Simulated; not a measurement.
# Offsets and T(E) for NaMgF3/KMgF3, part 6 of 6

Is the second crystal in NaMgF3/KMgF3 a barrier for electrons, for holes, or both? The lead is NaMgF3 perovskite(001) and the layer set into it KMgF3 perovskite(001), on a common net of side 3.93 Å (+0.0 % and -3.0 % against typed lattice constants near PBE's). Layer spacings come from each crystal relaxed along the normal on that net, and the joins take the mean spacing. The first steps treat the bulk crystals alone. r2SCAN has lattice constants of its own, so the true strain differs.

r2SCAN DFT, plane waves, PAW files (the session's first sound run).

So far. Step 13 (Relaxation): The largest force component on a free atom ends at 0.0090 eV/Å. Step 14 (T(E) with relaxed joins, stack NaMgF3 10 / KMgF3 8 …): At the listed wavevectors the lead's channels close after -0.07 eV and open again at +7.08 eV (grid energies). At +7.28 eV, 0.2 eV over the upper of these grid energies, the mean transmission is 2.6e-5, and at -0.27 eV it is 0.49. In the worse lead the potential repeats within 19 meV, which the program lets pass.

The structure was built from a prototype and need not be the compound's stable phase.

### Step 15. Band offsets on the relaxed joins

This step: Band offsets by the line-up of averaged potentials, r2SCAN DFT, plane waves, PAW files.

The spacings at the joins set the interface dipole, so the alignment is repeated on the relaxed stack.

The input, align.yaml:

```yaml
offset:
  left: { bulk: { run: NaMgF3.run }, window: [5.493, 11.953], period: 3.869 }
  right:
    bulk: { run: KMgF3.run }
    window: [23.713, 29.048]
    period: 4.0101
  interface: { run: relaxed.run, axis: 3 }
```

On the command line:

```
$ dft align-bands align.yaml -- --threads 4 --pin off
```

Numbers of over 12 decimals in the logs are rounded to 6 here.

The log of the run:

```text
valence offset -0.203 eV, conduction offset +1.255 eV (right less left)
[...]
line-up -0.6693 eV
```

Elapsed: 0.09 s, on 4 threads of Arm Neoverse V1, shared host.

This step gave:

```
valence-band offset                            : -0.2029 eV
conduction-band offset                         : 1.255 eV
line-up of the mean potentials                 : -0.6693 eV
climb of the potential across the left window  : -0.001437 eV
climb of the potential across the right window : -0.01709 eV
```

The valence offset is -0.20 eV. Inside the windows the averaged potential varies by 0.017 eV at most, within the program's limit of 0.03 eV. By hand: the valence edge lies -1.046 eV from the mean potential in the first crystal and -0.580 eV in the second, and the means differ by -0.669 eV across the join, so the offset is (-0.580) − (-1.046) + (-0.669) = -0.203 eV.

### Step 16. A repeat with changed settings

This step: r2SCAN DFT, plane waves, PAW files; ballistic transmission by layer matching, the first crystal as both leads; changed: scf.occupations.method = "gaussian", scf.occupations.width = 0.01, kpoints.mp_grid.grid = [9, 9, 1].

System of this step: NaMgF3 (10) / KMgF3 (2). The cell holds 30 atoms: 18 F, 6 Mg, 5 Na and 1 K. Its edges and angles: a = 3.930 Å, b = 3.930 Å, c = 23.355 Å, α = 90.0°, β = 90.0°, γ = 90.0°. Regions: 0: NaMgF3, 25 atoms (15 F, 5 Mg and 5 Na); 1: KMgF3, 5 atoms (3 F, 1 Mg and 1 K). The structure's axis is c.

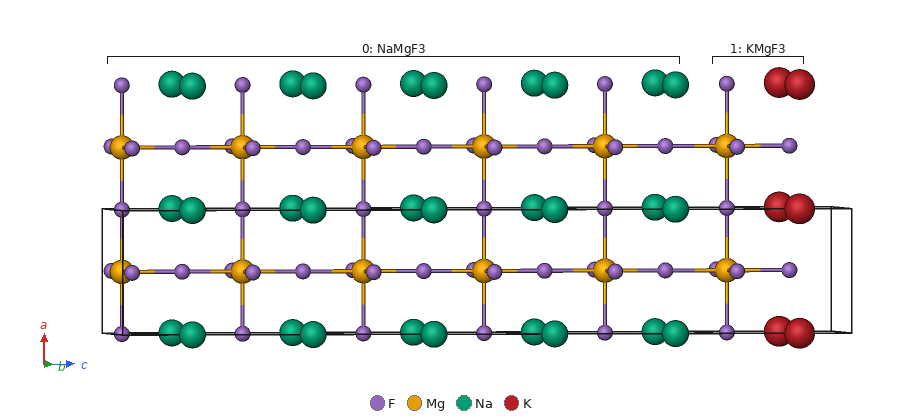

The cell of this step (fluorine purple, magnesium orange, sodium teal, potassium red). 2×1×1 cells are drawn. Some periodic images of atoms are drawn too.

This run repeats an earlier one, its twin (the barrier run, NaMgF3 10 / KMgF3 2), with three settings changed (kpoints.mp_grid.grid, scf.occupations.method, scf.occupations.width; files written aside). It is meant to test whether the SCF mesh is converged and how much rests on the smearing. Where the input is shown as a difference, that is against the step before, not the twin.

The input, input.yaml:

```yaml
crystal:
  lattice:
    - [3.93, 0.0, 0.0]
    - [0.0, 3.93, 0.0]
    - [0.0, 0.0, 23.355036487]
  atoms:
    - { symbol: F, position: [0.5, 0.0, 0.0] }
    - { symbol: F, position: [0.0, 0.5, 0.0] }
    - { symbol: Mg, position: [0.5, 0.5, 0.0] }
    - { symbol: F, position: [0.5, 0.5, 0.0828297225] }
    - { symbol: Na, position: [0.0, 0.0, 0.0828297225] }
    - { symbol: F, position: [0.5, 0.0, 0.165659445] }
    - { symbol: F, position: [0.0, 0.5, 0.165659445] }
    - { symbol: Mg, position: [0.5, 0.5, 0.165659445] }
    - { symbol: F, position: [0.5, 0.5, 0.2484891675] }
    - { symbol: Na, position: [0.0, 0.0, 0.2484891675] }
    - { symbol: F, position: [0.5, 0.0, 0.33131889] }
    - { symbol: F, position: [0.0, 0.5, 0.33131889] }
    - { symbol: Mg, position: [0.5, 0.5, 0.33131889] }
    - { symbol: F, position: [0.5, 0.5, 0.4141486125] }
    - { symbol: Na, position: [0.0, 0.0, 0.4141486125] }
    - { symbol: F, position: [0.5, 0.0, 0.496978335] }
    - { symbol: F, position: [0.0, 0.5, 0.496978335] }
    - { symbol: Mg, position: [0.5, 0.5, 0.496978335] }
    - { symbol: F, position: [0.5, 0.5, 0.5798080575] }
    - { symbol: Na, position: [0.0, 0.0, 0.5798080575] }
    - { symbol: F, position: [0.5, 0.0, 0.66263778] }
    - { symbol: F, position: [0.0, 0.5, 0.66263778] }
    - { symbol: Mg, position: [0.5, 0.5, 0.66263778] }
    - { symbol: F, position: [0.5, 0.5, 0.7454675025] }
    - { symbol: Na, position: [0.0, 0.0, 0.7454675025] }
    - { symbol: F, position: [0.5, 0.0, 0.8298080575] }
    - { symbol: F, position: [0.0, 0.5, 0.8298080575] }
    - { symbol: Mg, position: [0.5, 0.5, 0.8298080575] }
    - { symbol: F, position: [0.5, 0.5, 0.915659445] }
    - { symbol: K, position: [0.0, 0.0, 0.915659445] }
kpoints:
  mp_grid: { grid: [9, 9, 1] }
scf:
  occupations: { method: gaussian, width: 0.01 }
  max_iter: 120
hamiltonian:
  xc: r2scan
output:
  eigenvalues: true
  transmission:
    leads: [[10, 15]]
    kpoints: [[0.0, 0.0], [0.5, 0.5]]
    e_range: [-1.5, 9.0]
    de: 0.13
  write_potential: true
  write_density: true
  volumetric_format: npy
```

On the command line:

```
$ dft run input.yaml --threads 4 --pin off --max-ram 20480MiB --backend cpu --events-out ev --progress --plain --runs-dir out
```

The log of the run:

```text
[...]
Crystal: 30 atoms, lattice volume = 360.716 Å³
Basis set: ecut = 500 eV, 9117 PW (Γ), exchange–correlation on 120×120×720 points (64 copies of the dense FFT grid, shifted against one another)
Bands: 150, of which v1, the nominal top of the filled ones, is band 120 counted from 1 (119 counted from 0)
Symmetry: 8 space group operations
[...]
k-points: 15 of 81
[...]
SCF iter   1: F=—  HF=-35171.193537 eV  |F-HF|=—  |Δ(HF+E_count)|=         —  Δρ=8.88e-3  dr2=1.91e-1  dr2_τ=6.00e-1  ethr=1.77e-3  ⟨swp⟩=6.1  Hψ=9061  notcnv=0  defer=147
[...]
SCF iter   7: F=-35171.781107 eV  HF=-35171.781107 eV  |F-HF|=3.21e-8  |Δ(HF+E_count)|=   8.38e-8  Δρ=6.79e-6  dr2=9.85e-8  dr2_τ=1.35e-8  ethr=4.17e-11  ⟨swp⟩=13.5  Hψ=11458  notcnv=0
SCF 1 converged in 7 iterations: F = -35171.781107 eV  dr2 = 9.85e-8
[...]
transmission: 14 of 80 steps passed
transmission: 22 of 80 steps passed
[...]
transmission: 80 of 80 steps passed
SCF converged after 7 iterations
Free energy (F): -35171.781107 eV
[...]
Internal energy: -35171.781107 eV  (E = F + TS)
E sigma→0 (E₀):  -35171.781107 eV
Fermi energy:    4.921169 eV
[...]
--- Band table (eV; the first three rows and the last of 15) ---
  k-point 0: bands = [... 116 lower, 0.9264, 0.9590, 0.9830, 0.9830, 8.4638, 8.8583, 9.1879, 10.1104, ... 26 higher]
  k-point 1: bands = [... 116 lower, 0.9154, 0.9465, 0.9480, 0.9570, 8.6715, 9.0460, 9.3747, 10.2551, ... 26 higher]
  k-point 2: bands = [... 116 lower, 0.9510, 1.0176, 1.0196, 1.0224, 9.2457, 9.5726, 9.8953, 10.6702, ... 26 higher]
  k-point 14: bands = [... 116 lower, 1.3481, 1.3483, 1.3658, 1.3785, 12.6834, 12.7026, 12.8092, 12.8694, ... 26 higher]
--- Transmission ---
  basis      : 161 plane waves across, 40 finite elements along
  points     : 2, as listed
[...]
channels       : 0.000000e0 a spin
[...]
slowest decay  : 0.5541 /Å at (0.0000, 0.0000)
  junction   : crystal 0 to crystal 0, 9.40 to 28.89 Å
    transmission   : 0.000000e0 a spin
[...]
```

Run time: 73 s. Hardware: 4 threads; peak memory 2.4 GiB.

Numbers from this step:

```
free energy                      : -35171.7811 eV
Fermi energy                     : 4.921 eV
potential step in the lower lead : 4.2 meV
```

One spin. Transmission, mean over the listed wavevectors against energy, zero at the Fermi level:

| energy (eV) | transmission, mean over the listed wavevectors |
| --- | --- |
| -1.500 | 0 |
| -0.980 | 0 |
| -0.460 | 0 |
| 0.060 | 0 |
| 0.450 | 0 |
| 0.970 | 0 |
| 1.490 | 0 |
| 2.010 | 0 |
| 2.530 | 0 |
| 3.050 | 0 |
| 3.440 | 0 |
| 3.960 | 0.111 |
| 4.480 | 0.173 |
| 5.000 | 0.218 |
| 5.520 | 0.253 |
| 5.910 | 0.268 |
| 6.040 | 0.268 |
| 6.560 | 0 |
| 6.950 | 0.332 |
| 7.080 | 0.454 |
| 7.470 | 0.257 |
| 7.990 | 0.136 |
| 8.510 | 0.286 |

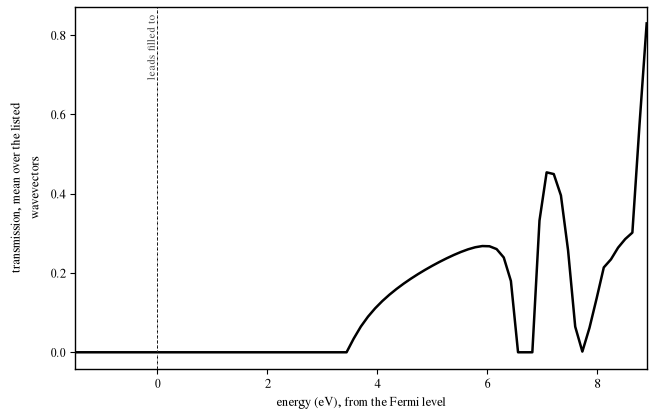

Transmission, mean over the listed wavevectors against energy.

The transmission at the Fermi level comes to 0. At the computed energies it stays below 0.01 from -1.50 to 3.44 eV, and perhaps beyond the range computed.

### Step 17. What came out

```yaml
valence_band_offset_barrier_less_lead: -0.0263 eV
conduction_band_offset_barrier_less_lead: 1.43 eV
valence_band_offset_relaxed_joins: -0.203 eV
conduction_band_offset_relaxed_joins: 1.25 eV
```

In words: On joins as laid the valence offset is -0.03 eV and the conduction offset +1.43 eV. One of the offsets is close to zero. Relaxing the joins moves the cell's gap from 7.10 to 7.11 eV. The offsets join the lowest edges, whatever their valley, so carriers of one wavevector can meet a higher barrier. On relaxed joins the offsets are -0.20 and +1.25 eV, of the same type. r2SCAN still narrows gaps, if less than LDA and GGA do, and that error enters the offsets. The transmission is the mean over the listed wavevectors alone, without spin-orbit coupling.

[Logs are printed without paths, hosts, clocks, repeated set-up lines and the standing remarks that a program may print on its own settings, such as how far it seeks lower states.]

[Hosts, paths, dates, database ids (printed as entryN), source tags and the programs' standing remarks are cut or masked in the printed files.]
